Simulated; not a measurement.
# Layer-resolved density of states of Se/Al(111)

The density of states of Se/Al(111), projected onto the atoms of each layer (RPBE, 6 × 6 k-points in the plane). Symbols along the top name the layers, the dashed line is the Fermi level. The brightest or darkest 1 % of values share one colour.

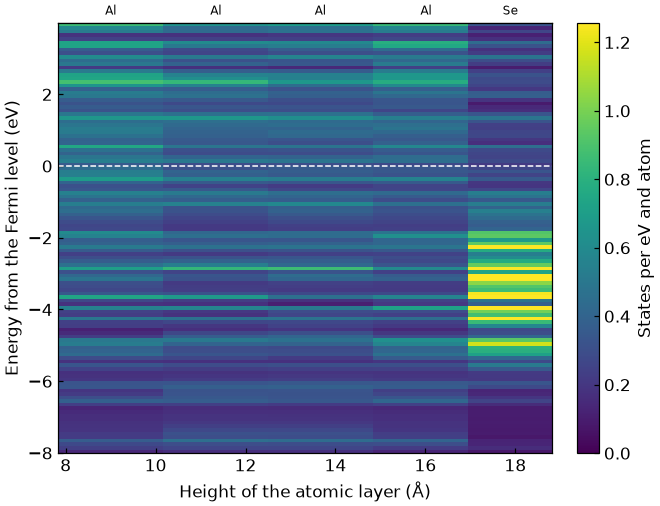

Within 1 eV of the Fermi level the Al layer at 9.0 Å has the most states, 0.47 per eV and atom, and the Se layer at 17.9 Å (one atom a cell, where full layers have four) the fewest, 0.29. There is one Se atom to 28.4 Å² of surface. Se sits on the upper face alone, in fcc hollows; whether it would rather sit elsewhere isn't told here. The lower face is bare.

Values given without a source come from calculations.

Cost of the run (relaxation of atoms and DOS, RPBE, Al16Se, 17 atoms, k-mesh 6×6×1, cutoff 420 eV): 56 s of wall time on 4 threads of Arm Neoverse V2, shared host.
